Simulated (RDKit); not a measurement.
# Si2H4Cl2O (SMILES O[SiH2][SiH](Cl)Cl): levels of theory compared

Wanted: a comparison of 3 runs (MMFF94, UFF, extended Hückel) of Si2H4Cl2O. 

The calculation is run with RDKit 2026.09.1.

### 1 The system as given

The species is Si2H4Cl2O (9 atoms), meant as a singlet with charge 0. SMILES: `O[SiH2][SiH](Cl)Cl`. Geometry: relaxed at PBE0-D4/def2-TZVP. This is one conformer, not always the lowest.

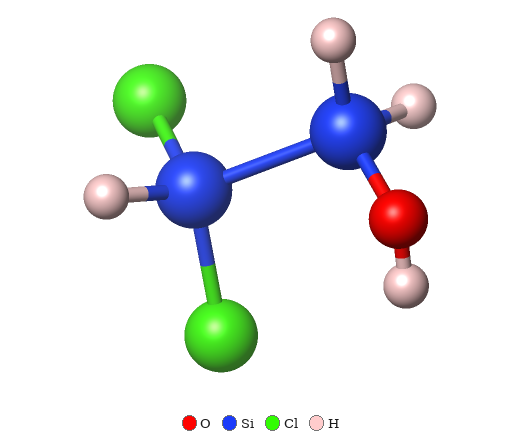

Viewed from a chosen angle; oxygen red, silicon blue, chlorine green, hydrogen pink.

### 2 The energy at MMFF94 (run 1)

mol.sdf

```

     RDKit          3D

  9  8  0  0  0  0  0  0  0  0999 V2000
   -0.6743    0.6880    1.8469 O   0  0  0  0  0  0  0  0  0  0  0  0
    0.5876    0.1689    0.9232 Si  0  0  0  0  0  4  0  0  0  0  0  0
   -0.1046   -0.0592   -1.3068 Si  0  0  0  0  0  4  0  0  0  0  0  0
    1.2660   -1.1660   -2.3600 Cl  0  0  0  0  0  0  0  0  0  0  0  0
   -1.9020   -1.0722   -1.2392 Cl  0  0  0  0  0  0  0  0  0  0  0  0
   -1.4907    0.1870    1.7954 H   0  0  0  0  0  0  0  0  0  0  0  0
    1.6550    1.1887    1.0543 H   0  0  0  0  0  0  0  0  0  0  0  0
    1.1020   -1.1622    1.3478 H   0  0  0  0  0  0  0  0  0  0  0  0
   -0.3503    1.1805   -2.0787 H   0  0  0  0  0  0  0  0  0  0  0  0
  2  1  1  0
  3  2  1  0
  4  3  1  0
  5  3  1  0
  6  1  1  0
  7  2  1  0
  8  2  1  0
  9  3  1  0
M  END
$$$$
```

ff.py

```python
# MMFF94 energy with RDKit
import json
import numpy as np
from rdkit import Chem
from rdkit.Chem import AllChem

mol = Chem.MolFromMolFile("mol.sdf", removeHs=False)
symbols = [a.GetSymbol() for a in mol.GetAtoms()]
start = mol.GetConformer().GetPositions().copy()

props = AllChem.MMFFGetMoleculeProperties(mol, mmffVariant="MMFF94")
ff = AllChem.MMFFGetMoleculeForceField(mol, props)
e = ff.CalcEnergy()
g = np.array(ff.CalcGrad()).reshape(-1, 3)
print(f"MMFF94 energy {e:.5f} kcal/mol, gradient norm {np.linalg.norm(g):.4f} kcal/mol/angstrom")
print("atom  type  charge   gradient")
for i, a in enumerate(symbols):
    print(f"{a:<2}{i + 1:<3} {props.GetMMFFAtomType(i):4d} {props.GetMMFFPartialCharge(i):8.4f}  " + " ".join(f"{c:9.4f}" for c in g[i]))
names = ["Bond", "Angle", "StretchBend", "Oop", "Torsion", "VdW", "Ele"]
terms = []
for name in names:
    for other in names:
        getattr(props, f"SetMMFF{other}Term")(other == name)
    terms.append(AllChem.MMFFGetMoleculeForceField(mol, props).CalcEnergy())
    print(f"{name:<12} {terms[-1]:11.5f} kcal/mol")
json.dump(dict(symbols=symbols, start=start.tolist(), energy=e, gradient=g.tolist(), charges_other=[props.GetMMFFPartialCharge(i) for i in range(len(symbols))], atom_types=[str(props.GetMMFFAtomType(i)) for i in range(len(symbols))], energy_term_names=names, energy_terms=terms), open("results.json", "w"))
```

Started as:

```bash
python ff.py
```

What it wrote:

```text
MMFF94 energy 47.54295 kcal/mol, gradient norm 28.7186 kcal/mol/angstrom
atom  type  charge   gradient
O 1      6  -0.6974    -4.3303   -7.1967  -10.6288
Si2     19   0.6974    -7.5993   -1.9023   13.5027
Si3     19   0.9402    -1.0690    2.8001   -2.0725
Cl4     12  -0.3701     5.9014    1.8303   -0.4028
Cl5     12  -0.3701    -5.7235    1.5266    4.9382
H 6     21   0.4000    12.6322    8.1058   -0.4983
H 7      5  -0.2000    -2.4070    0.8328    1.4181
H 8      5  -0.2000     2.7426   -2.1036   -4.8226
H 9      5  -0.2000    -0.1470   -3.8929   -1.4340
Bond             0.38458 kcal/mol
Angle            1.41693 kcal/mol
StretchBend      0.18290 kcal/mol
Oop              0.00000 kcal/mol
Torsion          0.85931 kcal/mol
VdW             -0.43028 kcal/mol
Ele             45.12950 kcal/mol
```

Wall time 0.2 s (1 thread of Intel Xeon Platinum 8375C at 2.90GHz (Ice Lake), shared host).

### 3 The energy at UFF (run 2)

mol.sdf is that of step 2.

ff.py

```python
import json
import numpy as np
from rdkit import Chem
from rdkit.Chem import AllChem

molecule = Chem.MolFromMolFile("mol.sdf", removeHs=False)
symbols = [a.GetSymbol() for a in molecule.GetAtoms()]
start = molecule.GetConformer().GetPositions().copy()

ff = AllChem.UFFGetMoleculeForceField(molecule)
e = ff.CalcEnergy()
g = np.array(ff.CalcGrad()).reshape(-1, 3)
print(f"UFF energy {e:.5f} kcal/mol, gradient norm {np.linalg.norm(g):.4f} kcal/mol/angstrom")
json.dump(dict(symbols=symbols, start=start.tolist(), energy=e, gradient=g.tolist()), open("results.json", "w"))
```

Started as:

```bash
python ff.py
```

What it wrote:

```text
UFF energy 8.38846 kcal/mol, gradient norm 127.3703 kcal/mol/angstrom
```

Run time: 0.18 s. Hardware: 1 thread of Intel Xeon Platinum 8375C at 2.90GHz (Ice Lake), shared host.

### 4 The charge distribution at extended Hückel (run 3)

mol.xyz

```xyz
9

O     -0.674300     0.688000     1.846900
Si     0.587600     0.168900     0.923200
Si    -0.104600    -0.059200    -1.306800
Cl     1.266000    -1.166000    -2.360000
Cl    -1.902000    -1.072200    -1.239200
H     -1.490700     0.187000     1.795400
H      1.655000     1.188700     1.054300
H      1.102000    -1.162200     1.347800
H     -0.350300     1.180500    -2.078700
```

job.py

```python
import json
import numpy as np
from rdkit import Chem
from rdkit.Chem import AllChem
from rdkit.Chem import rdDetermineBonds
from rdkit.Chem import rdEHTTools

molecule = Chem.MolFromXYZFile("mol.xyz")
symbols = [a.GetSymbol() for a in molecule.GetAtoms()]
start = molecule.GetConformer().GetPositions().copy()

ok, res = rdEHTTools.RunMol(molecule, keepOverlapAndHamiltonianMatrices=True)
if not ok:
    raise RuntimeError("the extended Hueckel run failed")
eps = np.array(res.GetOrbitalEnergies())
nel = res.numElectrons
homo = (nel + 1) // 2 - 1
print(f"{res.numOrbitals} orbitals, {nel} valence electrons, sum of one-electron energies {res.totalEnergy:.4f} eV")
for i in range(max(0, homo - 5), min(len(eps), homo + 6)):
    print(f"{i + 1:4d} {eps[i]:10.4f} eV", "(HOMO)" if i == homo else "(LUMO)" if i == homo + 1 else "")
q = np.array(res.GetAtomicCharges())
print("Mulliken charges:", " ".join(f"{a}{i + 1}={c:+.3f}" for i, (a, c) in enumerate(zip(symbols, q))))
op = res.GetReducedOverlapPopulationMatrix()
pairs = [(k, i, op[i * (i + 1) // 2 + k]) for i in range(len(symbols)) for k in range(i) if abs(op[i * (i + 1) // 2 + k]) > 0.1]
print("reduced overlap populations above 0.1")
for k, i, p in pairs:
    print(f"  {symbols[k]}{k + 1}-{symbols[i]}{i + 1} {p:7.3f}")
json.dump(dict(symbols=symbols, start=start.tolist(), energy=res.totalEnergy * 23.060548, homo=eps[homo], lumo=eps[homo + 1] if homo + 1 < len(eps) else None, orbital_energies=eps.round(4).tolist(), charges_mulliken=q.tolist(), bond_orders=[[k + 1, i + 1, round(p, 4)] for k, i, p in pairs], nel=nel), open("results.json", "w"))
```

Started as:

```bash
python job.py
```

What it wrote:

```text
!!! Warning !!! Distance between atoms 6 and 1 (0.959251 A) is suspicious.
24 orbitals, 32 valence electrons, sum of one-electron energies -571.6218 eV
  11   -14.6660 eV
  12   -14.4229 eV
  13   -14.0508 eV
  14   -13.6096 eV
  15   -13.4478 eV
  16   -11.4295 eV (HOMO)
  17     1.1687 eV (LUMO)
  18     3.1658 eV
  19     6.0124 eV
  20    10.3169 eV
  21    12.7659 eV
Mulliken charges: O1=-1.034 Si2=+1.042 Si3=+1.157 Cl4=-0.404 Cl5=-0.414 H6=+0.426 H7=-0.243 H8=-0.228 H9=-0.301
reduced overlap populations above 0.1
  O1-Si2   0.458
  Si2-Si3   0.843
  Si3-Cl4   0.675
  Si3-Cl5   0.658
  O1-H6   0.618
  Si2-H7   0.730
  Si2-H8   0.728
  Si3-H9   0.697
```

It took 0.18 s on 1 thread of Intel Xeon Platinum 8375C at 2.90GHz (Ice Lake), shared host.

Atomic charges (e):

```csv
atom,Mulliken
O1,-1.034
Si2,+1.042
Si3,+1.157
Cl4,-0.404
Cl5,-0.414
H6,+0.426
H7,-0.243
H8,-0.228
H9,-0.301
```

### 5 The series

```csv
run,level,task,energy (Eh),largest force (eV/Å),wall time
1,MMFF94,energy,0.075765,0.677,0.2 s
2,UFF,energy,0.013368,3.404,0.18 s
3,extended Hückel,properties,-21.006712,–,0.18 s
```

### 6 What came out

| quantity | value |
| --- | --- |
| run 3: sum of orbital energies | -21.00671 Eh |
| run 3: HOMO energy | -11.43 eV |
| run 3: LUMO energy | 1.17 eV |
| run 3: HOMO–LUMO gap | 12.60 eV |

What this shows: Force-field and semi-empirical energies have zeros of their own, so their totals don't compare. All runs together took 0.56 s, the longest 0.2 s.
